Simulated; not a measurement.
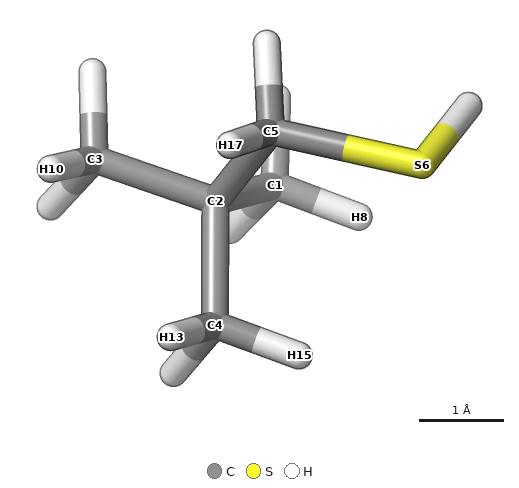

The input geometry (stick view, seen at a tilt; atoms are numbered from 1 in the order of the input). Bond lengths as drawn: C–C 1.54 Å, C–H 1.08 to 1.09 Å, C–S 1.90 Å and H–S 1.35 Å.

**Run report: C$_{5}$H$_{12}$S, frequency calculation**

The run: frequency calculation of C$_{5}$H$_{12}$S (neopentyl mercaptan), SMILES CC(C)(C)CS. Method and program: HF/3-21G, RHF.

The geometry was optimised with HF/3-21G. Figures and captions count atoms from 1; the log counts them from 0 in places.

## Input
```yaml
crystal:
  periodic: [false, false, false]
  atoms:
    - {symbol: C, position_ang: [-0.638013, -1.320658, -0.279341]}
    - {symbol: C, position_ang: [0.191734, -0.044736, -0.056184]}
    - {symbol: C, position_ang: [1.562829, -0.431078, 0.541321]}
    - {symbol: C, position_ang: [0.407872, 0.682808, -1.393694]}
    - {symbol: C, position_ang: [-0.485452, 0.886085, 0.962135]}
    - {symbol: S, position_ang: [-2.210852, 1.518634, 0.482476]}
    - {symbol: H, position_ang: [-0.105858, -1.997633, -0.938684]}
    - {symbol: H, position_ang: [-1.591929, -1.087097, -0.735934]}
    - {symbol: H, position_ang: [-0.816879, -1.834714, 0.660422]}
    - {symbol: H, position_ang: [2.168931, 0.451658, 0.716524]}
    - {symbol: H, position_ang: [2.098507, -1.080284, -0.142909]}
    - {symbol: H, position_ang: [1.440388, -0.956390, 1.482955]}
    - {symbol: H, position_ang: [1.023045, 1.566103, -1.253254]}
    - {symbol: H, position_ang: [0.911082, 0.027401, -2.096537]}
    - {symbol: H, position_ang: [-0.538234, 0.988124, -1.821467]}
    - {symbol: H, position_ang: [-0.581792, 0.404098, 1.924013]}
    - {symbol: H, position_ang: [0.091700, 1.790426, 1.086053]}
    - {symbol: H, position_ang: [-2.927049, 0.437283, 0.862095]}
basis:
  gaussian:
    orbitals: 3-21G.json
hamiltonian:
  xc: hf
phonons:
  temperatures: {t_min: 298.15, t_max: 298.15, t_step: 1}
```

Command:
```bash
dft run input.yaml --threads 1 --pin off --max-ram 3480MiB --events-out events.jsonl --progress --plain --runs-dir runs
```

## Log
```
Functional definition: HF
  name "HF"
  exchange = exact_x
  correlation = 0
1117 factors; integrals over basis functions are off by at most 4.7e-4 eV
mean field evaluation 1: about -16074.4657 eV, gradient 2.8e1 eV
mean field evaluation 2: about -16074.4496 eV, gradient 2.8e1 eV
mean field evaluation 4: about -16076.7378 eV, gradient 2.4e0 eV
mean field evaluation 8: about -16076.7542 eV, gradient 1.3e-2 eV
mean field -16076.75422394 eV, -590.8098205144 hartree, gradient 3.9e-5 eV, S^2 0.000000; 0 other end points of the search recorded, 0 dependent functions left out
the calculation of the forces begins
reference -16076.75422394 eV, -590.8098205144 hartree; 29, 29 occupied and 53, 53 virtual orbitals, 1117 factors
these checks for a lower state are left out or cut short: stability, starts, cluster_reference, orbital_swaps, neighbouring_geometries, increment
1117 factors; integrals over basis functions are off by at most 4.7e-4 eV
mean field evaluation 16: about -16076.7540 eV, gradient 1.1e-6 eV
mean field -16076.75403828 eV, -590.8098136916 hartree, gradient 1.2e-6 eV, S^2 0.000000; 0 other end points of the search recorded, 0 dependent functions left out
[... from here on the field's lines of each further geometry are left out, up to the last ...]
the calculation of the forces begins
reference -16076.75421557 eV, -590.8098202069 hartree; 29, 29 occupied and 53, 53 virtual orbitals, 1117 factors
these checks for a lower state are left out or cut short: stability, starts, cluster_reference, orbital_swaps, neighbouring_geometries, increment
1117 factors; integrals over basis functions are off by at most 4.7e-4 eV
mean field -16076.75421754 eV, -590.8098202791 hartree, gradient 1.2e-6 eV, S^2 0.000000; 0 other end points of the search recorded, 0 dependent functions left out
the calculation of the forces begins
reference -16076.75421754 eV, -590.8098202791 hartree; 29, 29 occupied and 53, 53 virtual orbitals, 1117 factors
Total energy: -16076.75422394 eV, -590.8098205144 hartree
Atom 0 at    -0.638013    -1.320658    -0.279341 Å, force     0.000127    -0.000096     0.000075 eV/Å
Atom 1 at     0.191734    -0.044736    -0.056184 Å, force     0.001767    -0.000991    -0.000120 eV/Å
Atom 2 at     1.562829    -0.431078     0.541321 Å, force    -0.000420    -0.000423    -0.000571 eV/Å
Atom 3 at     0.407872     0.682808    -1.393694 Å, force     0.000040    -0.000204    -0.000510 eV/Å
Atom 4 at    -0.485452     0.886085     0.962135 Å, force    -0.001489     0.000018     0.001173 eV/Å
Atom 5 at    -2.210852     1.518634     0.482476 Å, force    -0.000766    -0.000571     0.000130 eV/Å
Atom 6 at    -0.105858    -1.997633    -0.938684 Å, force    -0.000116     0.000069     0.000042 eV/Å
Atom 7 at    -1.591929    -1.087097    -0.735934 Å, force    -0.000146     0.000050     0.000097 eV/Å
Atom 8 at    -0.816879    -1.834714     0.660422 Å, force     0.000079     0.000016     0.000038 eV/Å
Atom 9 at     2.168931     0.451658     0.716524 Å, force    -0.000014     0.000000    -0.000099 eV/Å
Atom 10 at     2.098507    -1.080284    -0.142909 Å, force    -0.000041     0.000141     0.000293 eV/Å
Atom 11 at     1.440388    -0.956390     1.482955 Å, force     0.000037     0.000163    -0.000162 eV/Å
Atom 12 at     1.023045     1.566103    -1.253254 Å, force    -0.000017     0.000202    -0.000058 eV/Å
Atom 13 at     0.911082     0.027401    -2.096537 Å, force     0.000253     0.000170     0.000099 eV/Å
Atom 14 at    -0.538234     0.988124    -1.821467 Å, force    -0.000326     0.000220    -0.000332 eV/Å
Atom 15 at    -0.581792     0.404098     1.924013 Å, force    -0.000068    -0.000097     0.000335 eV/Å
Atom 16 at     0.091700     1.790426     1.086053 Å, force     0.000333     0.000359    -0.000047 eV/Å
Atom 17 at    -2.927049     0.437283     0.862095 Å, force     0.000766     0.000975    -0.000382 eV/Å
Dipole moment:     0.281856    -0.361298     0.114392 e Å
Vibrations: 118.90 197.88 235.28 273.21 304.14 319.13 341.33 360.81 417.59 437.82 497.12 724.58 783.77 826.37 980.15 996.77 1022.00 1053.64 1081.65 1161.99 1179.72 1291.98 1334.15 1395.24 1432.68 1439.59 1564.66 1566.46 1591.84 1626.45 1653.62 1659.56 1662.37 1677.30 1679.80 1690.88 2632.40 3186.61 3189.71 3197.10 3243.72 3245.98 3249.58 3253.95 3258.87 3268.15 3279.34 3314.06 cm⁻¹, zero-point energy 4.643200 eV
```

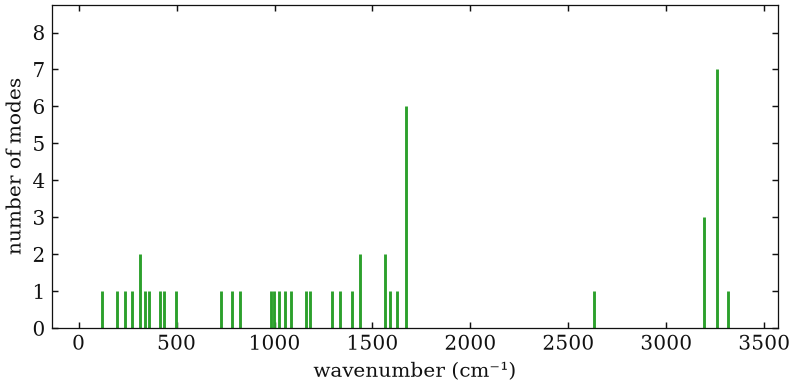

Harmonic vibrational wavenumbers from the force constants; neighbouring modes closer than 15 cm⁻¹ are counted in one stick. 48 modes from 119 to 3314 cm⁻¹, none imaginary.

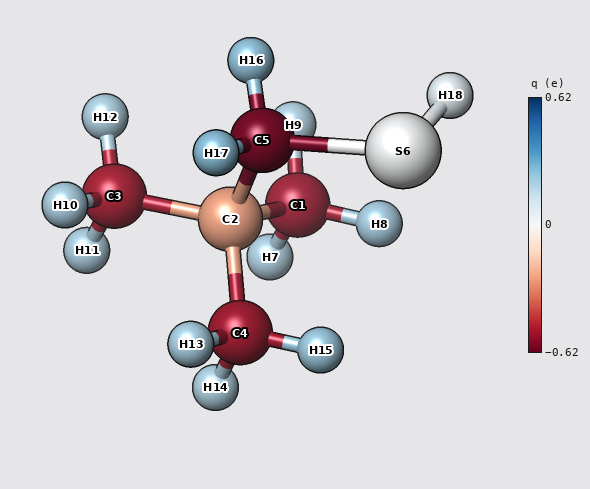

Mulliken charges, as the colour of each atom (ball-and-stick view, seen at a tilt; atoms are numbered from 1 in the order of the input). By element: C −0.59 to −0.25, S +0.01 and H +0.07 to +0.26 e.

## Key numbers

| quantity | value |
| --- | --- |
| outcome | converged |
| total energy | −590.809821 hartree |
| basis functions | 82 |
| largest force | 0.002 eV/Å |
| zero-point energy | 0.170634 hartree |
| dipole moment | 2.27 D |
| wavenumbers, lowest and highest | 119 and 3314 cm⁻¹ |
| hardware | 1 thread of Arm Neoverse V1, 24 GiB of memory available, shared host |
| wall time | 3.1 min |
| peak memory | 0.18 GiB |
